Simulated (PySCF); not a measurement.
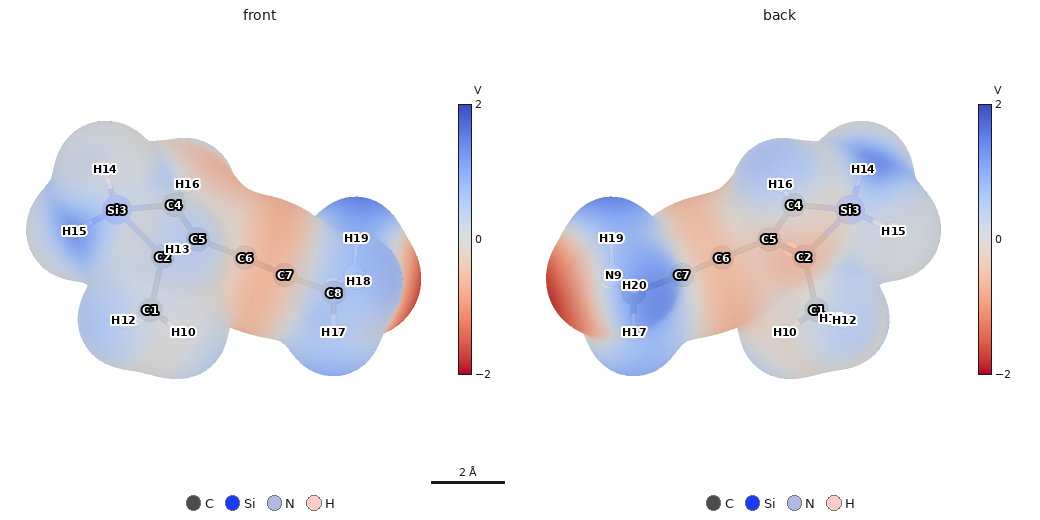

Figure. C7H11NSi. The molecular electrostatic potential painted on the density surface at 0.002 e/bohr³, seen from the front and from behind; the colour scale runs from red (negative) to blue (positive).

Geometry: GFN2-xTB.

Method: PySCF 2.14.0, PBE0/pcSseg-1, SCF density, gas phase, non-relativistic.

```xyz
20

C    -2.1456   -0.6891   -1.1061
C    -1.8819   -0.3210    0.3457
Si   -2.7599    1.2449    1.0730
C    -0.9148    1.6088    1.0729
C    -0.5692    0.4139    0.5507
C     0.6922   -0.0998    0.2306
C     1.7417   -0.6176   -0.0662
C     3.0834   -1.0771   -0.3909
N     4.1066   -0.0403   -0.3052
H    -1.3941   -1.3909   -1.4689
H    -2.1131    0.1988   -1.7354
H    -3.1260   -1.1497   -1.2128
H    -1.9281   -1.2270    0.9558
H    -3.4298    1.0739    2.3616
H    -3.6018    1.9761    0.1271
H    -0.2443    2.4057    1.3548
H     3.0930   -1.4767   -1.4119
H     3.3650   -1.8861    0.2936
H     4.1400    0.3400    0.6356
H     3.8814    0.7240   -0.9344
```

**Where is the surface potential most negative and most positive?**

The most negative region (about −1.7 V) lies over N9, the most positive (about +1.4 V) over Si3, H19 and H20. N9 is a likely acceptor of a hydrogen bond.

Timing: the PBE0/pcSseg-1 NMR shielding run behind this (20 atoms in its input) needed 95 s of wall time on one thread of Arm Neoverse N1, with a peak memory of 1.1 GiB. The host was shared, so the time is rough.
